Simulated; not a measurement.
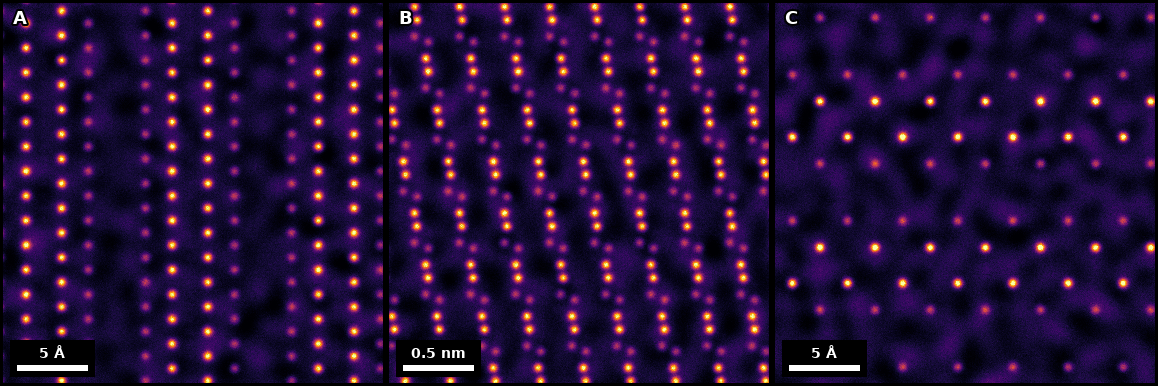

Three views of PaIO (P4/nmm, No. 129) along different zone axes. The image is simulated as a sum over atoms of Z^1.6, blurred by a 0.50 Å probe (no channelling). The probe carries 25 % of its weight in a tail 2.5 times as wide. Shot noise and the speckle of an amorphous layer were added. Structure used: the end point of a relaxation at fixed volume with the program, DFT PBE, scalar-relativistic, plane waves, PAW; the starting structure was generated, so it need not be a known form of this composition.

```
CELL_PARAMETERS angstrom
3.93623 0.00000 0.00000
0.00000 3.93623 0.00000
0.00000 0.00000 10.43405
ATOMIC_POSITIONS crystal
Pa 0.50000 0.00000 0.12196
Pa 0.00000 0.50000 0.87804
O 0.00000 0.00000 0.00000
O 0.50000 0.50000 0.00000
I 0.50000 0.00000 0.69563
I 0.00000 0.50000 0.30437
```

Q: Match the panels to the zone axes [100], [210] and [211].

A is [210]: projected cell 1.76 × 10.43 Å, 90°, plane group p2mg. B is [211]: projected cell 3.22 × 3.77 Å, 102°, plane group p2. C is [100]: projected cell 3.94 × 10.43 Å, 90°, plane group p2mg.

Time and hardware: the PBE fixed-volume relaxation behind this (6 atoms in its input) took 2.1 min of wall time on 4 threads (processor not recorded). The program was a development build.
